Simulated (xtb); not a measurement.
# GFN0-xTB run of C3H5NO (SMILES C/C=N\C=O)

What is the vertical singlet–triplet gap of C3H5NO at GFN0-xTB? 

Program for the calculation: xtb 6.7.1.

11 further runs of the same task are left out: 11 set aside as unsound or not needed.

**1. The system as given**

The species is C3H5NO (10 atoms), meant as a singlet with charge 0. As SMILES, `C/C=N\C=O`. Geometry: relaxed at GFN2-xTB. This is one conformer, not always the lowest.

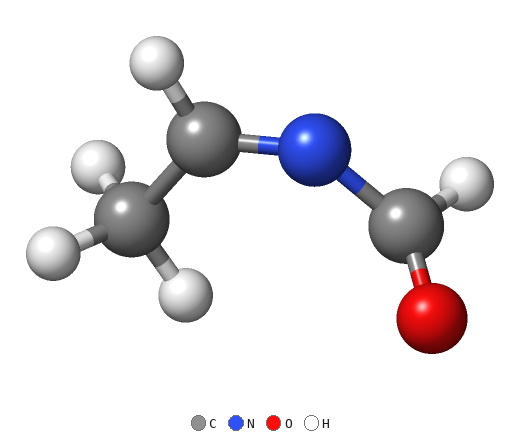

Viewed from a chosen angle; carbon grey, nitrogen blue, oxygen red, hydrogen white.

**2. Energy and forces at GFN0-xTB**

Input file struc.tmol:

```
$coord
     -0.016421720023      0.273575651062      2.561769426326  c
     -0.330664277287      1.668382503648      0.139801938700  c
     -0.193281188027      0.753093655186     -2.032967364872  n
      0.291528049246     -1.494433213877     -3.107333358506  c
      2.333188154292     -2.349194134567     -3.627291501697  o
      1.441672060477      1.188486554300      3.688594217180  h
      0.503215169727     -1.685484525076      2.226853265259  h
     -1.771391474702      0.351148908478      3.635681885690  h
     -0.758573860947      3.674137812326      0.277770843059  h
     -1.499270912756     -2.379713211480     -3.762860453877  h
$end
```

Command:

```sh
$ xtb struc.tmol --grad --gfn 0 --chrg 0 > xtb.out 2> xtb.err
```

What it wrote:

```text
* xtb version 6.7.1
[...]
          :  # basis functions                  30          :
[...]
          :  # electrons                        28          :
[...]
 Zeroth order Hamiltonian       ...        0 min,  0.000 sec ( 13.510%)
[...]
         ::                     SUMMARY                     ::
         :::::::::::::::::::::::::::::::::::::::::::::::::::::
         :: total energy             -15.332735847630 Eh    ::
         :: gradient norm              0.014029559829 Eh/a0 ::
         :: HOMO-LUMO gap              3.576384120349 eV    ::
         ::.................................................::
         :: H0 energy                -15.420199814276 Eh    ::
         :: repulsion energy           0.212550662289 Eh    ::
         :: electrostat energy        -0.087096880511 Eh    ::
         :: -> Gsolv                   0.000000000000 Eh    ::
         ::    -> Gsasa                0.000000000000 Eh    ::
         ::    -> Gshift               0.000000000000 Eh    ::
         :: dispersion energy         -0.002262922635 Eh    ::
         :: short-range corr.         -0.035726892498 Eh    ::
         :: add. restraining           0.000000000000 Eh    ::
         :: total charge               0.000000000000 e     ::
         :::::::::::::::::::::::::::::::::::::::::::::::::::::
[...]
        14        2.0000           -0.4086741             -11.1206 (HOMO)
        15                         -0.2772444              -7.5442 (LUMO)
[...]
     #   Z          covCN         q      C6AA      α(0)
     1   6 c        3.755    -0.443    34.045     8.420
     2   6 c        2.825     0.367    21.948     7.652
     3   7 n        1.825    -0.780    44.538     9.925
     4   6 c        2.699     0.734    16.651     6.657
     5   8 o        0.857    -0.516    24.066     6.583
     6   1 h        0.925     0.168     1.278     1.768
     7   1 h        0.925     0.196     1.120     1.655
     8   1 h        0.925     0.159     1.333     1.805
     9   1 h        0.925     0.091     1.869     2.138
    10   1 h        0.921     0.024     2.670     2.555
[...]
     #   Z sym  total        # sym  WBO       # sym  WBO       # sym  WBO
 ---------------------------------------------------------------------------
     1   6 c    3.979 --     2 c    1.020     7 h    0.979     6 h    0.963
                             8 h    0.961
     2   6 c    3.889 --     3 n    1.818     1 c    1.020     9 h    0.961
     3   7 n    3.230 --     2 c    1.818     4 c    1.182     5 o    0.149
     4   6 c    3.892 --     5 o    1.738     3 n    1.182    10 h    0.922
     5   8 o    1.983 --     4 c    1.738     3 n    0.149
     6   1 h    0.984 --     1 c    0.963
     7   1 h    0.980 --     1 c    0.979
     8   1 h    0.984 --     1 c    0.961
     9   1 h    0.998 --     2 c    0.961
    10   1 h    1.000 --     4 c    0.922
 ---------------------------------------------------------------------------
[...]
          | TOTAL ENERGY              -15.332735847630 Eh   |
          | GRADIENT NORM               0.014029559829 Eh/α |
          | HOMO-LUMO GAP               3.576384120349 eV   |
           -------------------------------------------------
[...]
```

Standard error:

```text
normal termination of xtb
```

It took 0.038 s on 1 thread of Intel Xeon Platinum 8488C (Sapphire Rapids), shared host.

**3. The triplet, same level**

struc.tmol is that of step 2.

Command:

```sh
$ xtb struc.tmol --uhf 2 --gfn 0 --json --grad > run.log
```

What it wrote (excerpt; [...] marks lines left out):

```text
* xtb version 6.7.1
[...]
          :  # basis functions                  30          :
[...]
          :  # electrons                        28          :
[...]
 Zeroth order Hamiltonian       ...        0 min,  0.000 sec ( 12.519%)
[...]
         ::                     SUMMARY                     ::
         :::::::::::::::::::::::::::::::::::::::::::::::::::::
         :: total energy             -15.201306162793 Eh    ::
         :: gradient norm              0.186533531884 Eh/a0 ::
         :: HOMO-LUMO gap              0.726051651494 eV    ::
         ::.................................................::
         :: H0 energy                -15.288770129439 Eh    ::
         :: repulsion energy           0.212550662289 Eh    ::
         :: electrostat energy        -0.087096880511 Eh    ::
         :: -> Gsolv                   0.000000000000 Eh    ::
         ::    -> Gsasa                0.000000000000 Eh    ::
         ::    -> Gshift               0.000000000000 Eh    ::
         :: dispersion energy         -0.002262922635 Eh    ::
         :: short-range corr.         -0.035726892498 Eh    ::
         :: add. restraining           0.000000000000 Eh    ::
         :: total charge               0.000000000000 e     ::
         :::::::::::::::::::::::::::::::::::::::::::::::::::::
[...]
        15        1.0000           -0.2772444              -7.5442 (HOMO)
        16        0.0000           -0.2505625              -6.8182 (LUMO)
[...]
          | TOTAL ENERGY              -15.201306162793 Eh   |
          | GRADIENT NORM               0.186533531884 Eh/α |
          | HOMO-LUMO GAP               0.726051651494 eV   |
           -------------------------------------------------
[...]
```

Standard error:

```text
normal termination of xtb
```

It took 0.034 s on 1 thread of Intel Xeon Platinum 8488C (Sapphire Rapids), shared host.

**4. Outcome**

At GFN0-xTB:

| quantity | value |
| --- | --- |
| singlet: total energy | -15.33274 Eh |
| singlet: dipole moment | 5.14 D |
| singlet: HOMO energy | -11.12 eV |
| singlet: LUMO energy | -7.54 eV |
| singlet: HOMO–LUMO gap | 3.58 eV |
| singlet: dispersion energy | -5.94 kJ/mol |
| singlet: largest force on an atom | 0.398 eV/Å |
| singlet: mean polarisability (D4 model) | 49.2 bohr³ |
| triplet: total energy | -15.20131 Eh |
| triplet: dipole moment | 5.02 D |
| triplet: HOMO energy (partly filled) | -7.54 eV |
| triplet: LUMO energy | -6.82 eV |
| triplet: dispersion energy | -5.94 kJ/mol |
| triplet: largest force on an atom | 6.896 eV/Å |
| triplet: mean polarisability (D4 model) | 49.2 bohr³ |
| vertical energy of the triplet above the singlet | 3.576 eV |

The method runs without spin polarisation, so open shells lack the exchange term that lowers high spin: such gaps come out too high and can have the wrong sign. The largest force (singlet) is 0.40 eV/Å: the shape isn't a stationary point for this species at this level. At this shape the triplet lies 3.58 eV (345 kJ/mol) above the singlet.
